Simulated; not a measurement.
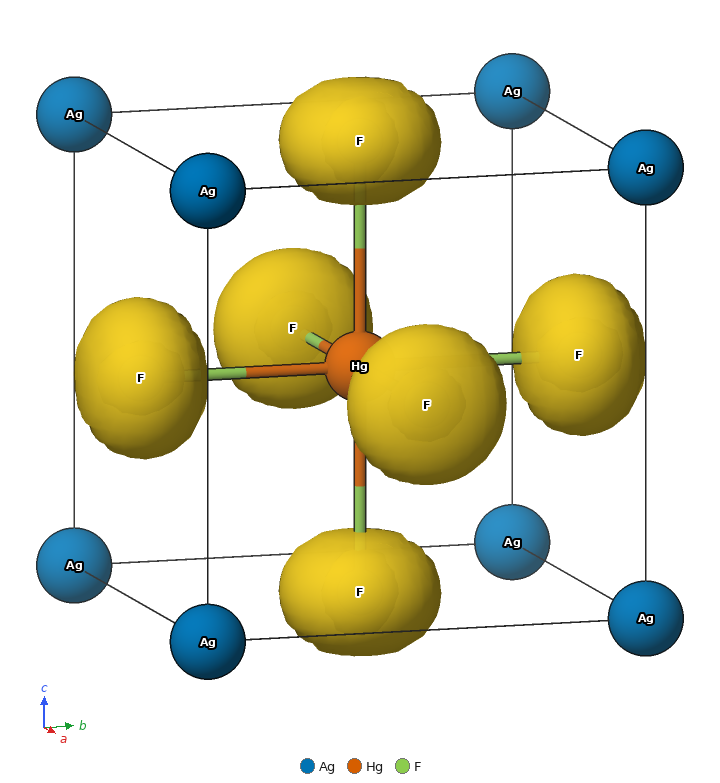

AgHgF3. Isosurface of the electron localisation function at 0.75 (yellow), seen slightly off an axis. Only the valence region is drawn (cores and ρ < 0.01 e/Å³ removed). Sticks mark near contacts.

Space group Pm-3m; a cell that goes back to a database of computed crystals (as listed there, or changed since), not necessarily the ambient phase; started from the KZnF3-221 prototype, which need not be the ambient phase.

The calculation used an electronic-structure code, DFT, PBEsol, plane waves, PAW.

Core electrons are frozen (PAW), and the valence fields are smoothed inside the atomic spheres.

**Where are the electrons localised?**

The ELF exceeds this value in three regions wrapped around F (the valence shell of each), counted in one cell of 5 atoms. Any copies at cell faces, edges or corners count once.

Values along some short contacts:
Hg–F (2.22 Å): the ELF is about 0.15 at the midpoint: no localised pair shows between them. Ag–F (3.14 Å): the ELF is about 0 at the midpoint (no shared electron pair shows on this line).

Time and hardware: the PBEsol relaxation behind this (5 atoms in its input) took 42 s on 2 threads of Intel Xeon at 2.5 GHz (Skylake/Cascade Lake), with a peak memory of 0.42 GiB. The host was shared, so the time is rough. The program was a development build.
